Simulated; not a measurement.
## Run report: YGa, single-point calculation

System: YGa (Cmcm, 4 atoms in the cell).
Method: DFT, PBEsol, plane waves, PAW, Ueff = 3 eV on Y d, no spin polarisation.

The structure was built on a prototype by a generator; it need not be a known phase. Figures and captions count atoms from 1; the log counts them from 0 in places.

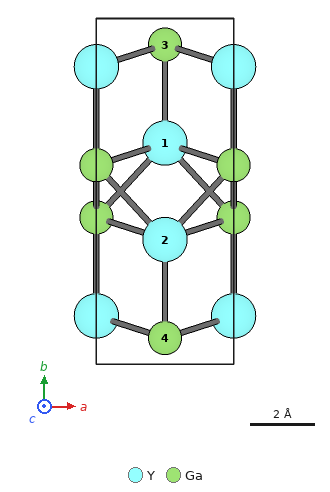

The input geometry (ball-and-stick view of the cell 2 times as large as that of the calculation, set on its symmetry axes, along the c axis; atoms are numbered from 1 in the order of the input). An atom can appear more than once, as a periodic image. Near neighbours in the periodic cell (some may lie outside the picture): Y has 7 Ga at 3.04 to 3.19 Å; Ga has 2 Ga at 2.61 Å and 7 Y at 3.04 to 3.19 Å.

## The input
```yaml
crystal:
  lattice:
    - [2.1613388352, -5.4455523026, 0.0]
    - [2.1613388352, 5.4455523026, 0.0]
    - [0.0, 0.0, 4.041943805]
  atoms:
    - { symbol: "Y", position: [0.8604879918, 0.1395120082, 0.25] }
    - { symbol: "Y", position: [0.1395120082, 0.8604879918, 0.75] }
    - { symbol: Ga, position: [0.5754941281, 0.4245058719, 0.25] }
    - { symbol: Ga, position: [0.4245058719, 0.5754941281, 0.75] }
basis:
  ecutwfc: 420
  ecutrho_ratio: 4
kpoints:
  mp_grid: { grid: [10, 10, 8] }
hamiltonian:
  xc: pbesol
  hubbard: { sites: [{ species: "Y", l: d, u_eff: 3.0 }], double_counting: fll }
scf:
  occupations: { method: gaussian, width: 0.05 }
output:
  forces: true
  stress: true
```

Machine: 4 threads of Arm Neoverse V1, 24 GiB of memory available, shared host.

Command:
```bash
dft run input.yaml --threads 4 --pin off --max-ram 9216MiB --backend cpu --events-out ev --progress --plain --runs-dir out
```

## The program's output
```
Y: projections on atomic orbitals take those of the free atom [Ar 3d10] 4s2 4p6 4d1 5s2, of charge +0.00 (hamiltonian.pseudopotentials.projection_atoms); the dataset's partial waves leave at most 3.7e-6 of an orbital's norm unspanned inside its sphere
Ga: projections on atomic orbitals take those of the free atom [Ar] 3d10 4s2 4p1, of charge +0.00 (hamiltonian.pseudopotentials.projection_atoms); the dataset's partial waves leave at most 1.1e-6 of an orbital's norm unspanned inside its sphere
Engine: dft, aarch64-unknown-linux-gnu
Pseudopotentials: kind: paw
Pseudopotential: Y, paw, valence charge 11, recommended cutoff 420 eV (normal), Y.paw
Pseudopotential: Ga, paw, valence charge 13, recommended cutoff 420 eV (normal), Ga.paw
Functional definition: PBEsol
  exchange = pbesol_x
  correlation = pbesol_c
Crystal: 4 atoms, lattice volume = 95.145 Å³
Basis set: ecut = 420 eV, 1865 PW (Γ), exchange–correlation on 80×80×60 points (8 copies of the dense FFT grid, shifted against one another)
Bands: 28, of which v1, the nominal top of the filled ones, is band 24 counted from 1 (23 counted from 0)
Symmetry: 8 space group operations
Space group: Cmcm (ITA 63), of the structure as read, at distance tolerance 4.6e-5 Å
k-points: 155 of 800
Non-local potential: Y, projectors of the file, l = 0: 3, l = 1: 2, l = 2: 2, l = 3: 1
Non-local potential: Ga, projectors of the file, l = 0: 2, l = 1: 2, l = 2: 3, l = 3: 1
PAW form: soft (Blöchl's): semilocal exchange-correlation on the pseudo side does not see the compensation charge
PAW frozen core: Y, regenerated for the run's functional, and the local potential with it (the file was generated under x = pbe(κ = 0.804, μ = 0.2195149727645171), c = pbe(β = 0.06672455060314922))
PAW frozen core: Ga, regenerated for the run's functional, and the local potential with it (the file was generated under x = pbe(κ = 0.804, μ = 0.2195149727645171), c = pbe(β = 0.06672455060314922))
PAW one-centre angular grid: Y, 590 points (default); XC on 64 Gauss nodes
PAW one-centre angular grid: Ga, 590 points (default); XC on 64 Gauss nodes
Initial density: superposition of atomic densities (chi_scale 0.1, normalization cell, long waves of neutral atoms under a Hubbard term (reshape's long-wave potential 0.00 eV rms, cloud 3.12 Å wide))
Initial wavefunctions: pseudopotential atomic-orbital guess
Functional: x = pbesol(κ = 0.804, μ = 0.12345679012345678), c = pbesol(β = 0.046)
SCF iter   1: F=—  HF=-15075.178974 eV  |F-HF|=—  |Δ(HF+E_count)|=         —  Δρ=4.43e-2  dr2=1.65e0  ethr=3.10e-3  ⟨swp⟩=6.0  Hψ=17531  notcnv=0
preconditioner: auto → Kerker (q_TF=auto, 2.434 Å⁻¹)  [metal: Δε(μ)=0.003 eV  Ē_g=14.626 eV  σ=0.050 eV  W_gap=0.03  n_scr=26 (ndim 8)  ℏωp=25.3 eV  f_vac=0.000  D(μ)=2.92/eV (n_scr^D=26)]
SCF iter   2: F=—  HF=-15074.886720 eV  |F-HF|=—  |Δ(HF+E_count)|=   2.92e-1  Δρ=1.96e-2  dr2=4.10e-1  ethr=3.10e-3  ⟨swp⟩=2.0  Hψ=8677  notcnv=0  defer=4
SCF iter   3: F=—  HF=-15074.857707 eV  |F-HF|=—  |Δ(HF+E_count)|=   2.90e-2  Δρ=1.16e-2  dr2=1.42e-1  ethr=8.55e-4  ⟨swp⟩=2.4  Hψ=7593  notcnv=0  defer=4
SCF iter   4: F=—  HF=-15074.838229 eV  |F-HF|=—  |Δ(HF+E_count)|=   1.95e-2  Δρ=3.83e-3  dr2=1.01e-2  ethr=2.96e-4  ⟨swp⟩=2.8  Hψ=7641  notcnv=0  defer=4
SCF iter   5: F=—  HF=-15074.839114 eV  |F-HF|=—  |Δ(HF+E_count)|=   8.85e-4  Δρ=5.89e-4  dr2=6.10e-4  ethr=2.10e-5  ⟨swp⟩=2.6  Hψ=7215  notcnv=0  defer=4
SCF iter   6: F=—  HF=-15074.839040 eV  |F-HF|=—  |Δ(HF+E_count)|=   7.39e-5  Δρ=1.84e-4  dr2=2.95e-5  ethr=1.27e-6  ⟨swp⟩=2.0  Hψ=6825  notcnv=0  defer=4
SCF iter   7: F=—  HF=-15074.839042 eV  |F-HF|=—  |Δ(HF+E_count)|=   1.66e-6  Δρ=3.46e-5  dr2=2.14e-6  ethr=6.15e-8  ⟨swp⟩=2.7  Hψ=6949  notcnv=0  defer=4
SCF iter   8: F=-15074.839041 eV  HF=-15074.839041 eV  |F-HF|=4.67e-8  |Δ(HF+E_count)|=   2.72e-7  Δρ=7.60e-6  dr2=7.87e-8  ethr=2.08e-10  ⟨swp⟩=3.0  Hψ=18352  notcnv=0
SCF 1 converged in 8 iterations: F = -15074.839041 eV  dr2 = 7.87e-8
  greatest PAW one-centre occupation: 0.994 electrons in one spin orbital (limit 2), on the Ga atom at site 3 (counted from 0), in its partial waves of l = 2
SCF converged after 8 iterations
Free energy (F): -15074.839041 eV
Harris-Foulkes:  -15074.839041 eV  (|F-HF|=4.67e-8)
Internal energy: -15074.834830 eV  (E = F + TS)
E sigma→0 (E₀):  -15074.836936 eV
Entropy (-TS):   -0.004211 eV (-1.053 meV/atom)
Fermi energy:    10.613252 eV
--- Per-component energies (eV) ---
  E_band       = -265.718148
  E_kinetic    = 841.403422
  E_local      = -5191.872456  (includes V_loc(G=0)·N_el)
  E_nonlocal   = 946.783209
  E_hartree    = 2284.655927
  E_xc         = -483.274193
  E_vxc        = -515.952656  (∫ρ·V_xc dr)
  E_hubbard    = 4.278748  (on-site DFT+U / exact-exchange correction)
  E_vhub       = 3.260791  (the Hubbard potential's part of the band-sum identity)
  E_paw        = -9438.050734  (= ΣΔE_a)
  E_vpaw       = -918.660597  (= ΣTr[D̂ρ^β])
  E_aug_tail   = -0.000235  (compensation charges beyond the density's cutoff)
  E_ewald      = -4040.782020
  E_core_change = 2.023501  (= ΣΔE_core)
  E_smearing   = -0.004211  (= −TS)
  E_closure    = -0.000000  (closes the sum)
  Σ components = -15074.839041   (vs F -15074.839041, Δ=0.00e0)
--- Forces (eV/Å), atoms counted from 1 ---
  atom   1  Y      0.00000000    -0.04296563     0.00000000
  atom   2  Y      0.00000000     0.04296563     0.00000000
  atom   3  Ga     0.00000000     0.13184225     0.00000000
  atom   4  Ga     0.00000000    -0.13184225     0.00000000
  max |Σ_I F_I| component: 0.00e0 eV/Å
--- Stress (GPa, compression-positive) ---
        2.052125       0.000000       0.000000
        0.000000       0.259584       0.000000
        0.000000       0.000000       1.748850
  P = ⅓ Tr σ = 1.3535 GPa (13.535 kbar)
Occupation matrices written to [file]
```

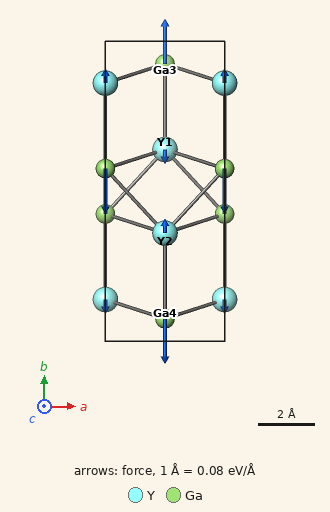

Forces on the atoms as blue arrows (ball-and-stick view of the cell 2 times as large as that of the calculation, set on its symmetry axes, along the c axis; atoms are numbered from 1 in the order of the input). The largest act on Ga3, Ga4 (0.13 eV/Å); Y1, Y2 (0.04 eV/Å). The geometry is not a stationary point of this energy.

## Results in brief

```tsv
quantity	value
outcome	converged
space group (tolerance 0.01 Å)	Cmcm (63)
electrons treated	48
free energy	−15074.8390 eV
Fermi energy	10.613 eV
pressure	1.35 GPa
largest force (length of the vector)	0.132 eV/Å
wall time	8.9 s (CPU time 35 s)
peak memory	0.97 GiB
```

## Remarks

Settings chosen away from the usual ones: hamiltonian.hubbard = {"sites": [{"species": "Y", "l": "d", "u_eff": 3.0}], "double_counting": "fll"}.
